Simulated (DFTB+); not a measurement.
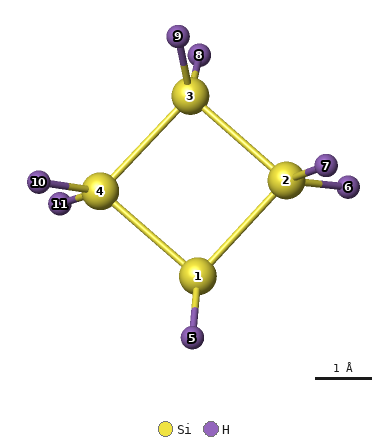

Figure 1. The structure (ball-and-stick view, seen at a tilt; atoms are numbered from 1 in the order of the input). Bond lengths as drawn: H–Si 1.47 to 1.48 Å and Si–Si 2.34 Å.

**Si4H7: energy and gradient calculation**

The run: energy and gradient calculation of Si4H7, multiplicity 2. Method and program: GFN1-xTB, R-SCC, dispersion built in (DFTB+ 25.1).

The geometry comes from this level: GFN2-xTB.

**Input file (dftb_in.hsd)**
```
Geometry = GenFormat {
  11 C
  Si H
     1  1     -0.948090      0.488640     -1.493710
     2  1     -1.357120      0.638780      0.804440
     3  1      0.630960     -0.557490      1.138710
     4  1      1.114650     -0.562760     -1.155610
     5  2     -1.107520      1.640850     -2.404810
     6  2     -2.609790     -0.011000      1.219950
     7  2     -1.429580      1.936820      1.493480
     8  2      0.475480     -1.881080      1.751690
     9  2      1.626450      0.103120      1.990170
    10  2      2.385990      0.078230     -1.530470
    11  2      1.218580     -1.874100     -1.813840
}
Hamiltonian = xTB {
  Method = "GFN1-xTB"
  Charge = 0
  MaxSCCIterations = 100
  Mixer = DIIS {
    InitMixingParameter = 0.02
  }
  Filling = Fermi {
    Temperature [Kelvin] = 300
  }
  SpinPolarisation = Colinear {
    UnpairedElectrons = 1
  }
  SpinConstants = {
    ShellResolvedSpin = No
    Si = 0.0
    H = 0.0
  }
}
Analysis = {
  PrintForces = Yes
}
Options = {
  WriteResultsTag = Yes
}
ParserOptions = {
  ParserVersion = 14
}
```

Run as:
```bash
dftb+ > output.log
```

**The program's output**
```
|  DFTB+ development version (commit: a23bfb2)

Reading input file 'dftb_in.hsd'
Parser version: 14

--------------------------------------------------------------------------------

Processed input in HSD format written to 'dftb_pin.hsd'

Starting initialization...
--------------------------------------------------------------------------------
OpenMP threads:              1
Chosen random seed:          1162814278
Current stacksize:           unlimited
Mode:                        Static calculation
Self consistent charges:     Yes
SCC-tolerance:                 0.100000E-04
Max. scc iterations:                    100
Shell resolved Hubbard:      Yes
Spin polarisation:           Yes
Nr. of up electrons:            12.000000
Nr. of down electrons:          11.000000
Periodic boundaries:         No
Electronic solver:           Relatively robust
Mixer:                       DIIS mixer
Mixing parameter:                  0.020000
Nr. of chrg. vectors to mix:              6
Max. SCC-cycles:                        100
tblite library version:      0.3.0
-> parametrization:          GFN1-xTB
-> repulsion:                Yes
-> dispersion:               Yes
-> halogen bonding:          Yes
-> electrostatics:           Yes
   -> isotropic:             Yes
   -> anisotropic:           No
   -> third-order:           Yes
Electronic temperature:              0.950045E-03 H      0.258520E-01 eV
Initial charges:             Set automatically (system chrg:   0.000E+00)
Included shells:            Si:  s, p, d
                             H:  s, s2
Spin coupling constants:     Si  1(s)-1(s):   0.000000E+00
                             Si  1(s)-2(p):   0.000000E+00
                             Si  1(s)-3(d):   0.000000E+00
                             Si  2(p)-1(s):   0.000000E+00
                             Si  2(p)-2(p):   0.000000E+00
                             Si  2(p)-3(d):   0.000000E+00
                             Si  3(d)-1(s):   0.000000E+00
                             Si  3(d)-2(p):   0.000000E+00
                             Si  3(d)-3(d):   0.000000E+00
                             H   1(s)-1(s):   0.000000E+00
                             H   1(s)-2(s):   0.000000E+00
                             H   2(s)-1(s):   0.000000E+00
                             H   2(s)-2(s):   0.000000E+00
Extra options:
                             Mulliken analysis
                             Force calculation
Force type                   original

--------------------------------------------------------------------------------

***  Geometry step: 0

 iSCC Total electronic   Diff electronic      SCC error
    1   -0.11125552E+02    0.00000000E+00    0.40638414E+00
    2   -0.11127221E+02   -0.11125552E+02    0.82163978E-01
    3   -0.11126675E+02   -0.16692055E-02    0.94567373E-01
    4   -0.11142155E+02    0.54619476E-03    0.43534580E-01
    5   -0.11143886E+02   -0.15480238E-01    0.14434012E-01
    6   -0.11144045E+02   -0.17307869E-02    0.30361585E-02
    7   -0.11144051E+02   -0.15976373E-03    0.18140507E-02
    8   -0.11144056E+02   -0.50512428E-05    0.14577151E-03
    9   -0.11144056E+02   -0.54104169E-05    0.51505951E-04
   10   -0.11144056E+02   -0.24370379E-07    0.41259793E-04
   11   -0.11144056E+02   -0.11657093E-08    0.12808270E-04
   12   -0.11144056E+02   -0.32716230E-08    0.56154426E-06

Total Energy:                      -11.0535046521 H         -300.7812 eV
Extrapolated to 0K:                -11.0535046522 H         -300.7812 eV
Total Mermin free energy:          -11.0535046524 H         -300.7812 eV
Force related energy:              -11.0535046524 H         -300.7812 eV

--------------------------------------------------------------------------------
--------------------------------------------------------------------------------
SCC                                    +       0.02 ( 67.3%)       0.02 ( 66.7%)
--------------------------------------------------------------------------------
Missing                                +       0.01 ( 32.7%)       0.01 ( 33.3%)
Total                                  =       0.02 (100.0%)       0.02 (100.0%)
--------------------------------------------------------------------------------
```

**Summary**

```csv
quantity,value
outcome,converged
Mermin free energy,−11.053505 hartree
basis functions,50
largest force,0.284 eV/Å
dipole moment,1.36 D
hardware,"1 thread of Intel Xeon (Granite Rapids), 32 GiB of memory available, shared host"
peak memory,0.071 GiB
```

Settings noted for this run: mixer_damping. Further notes kept with the run: no spin polarisation.

The DFTB+ run behind this (11 atoms in its input) took 0.06 s of wall time on one thread of Intel Xeon 6975P-C (Granite Rapids). The machine was shared with other jobs, which can slow a run.
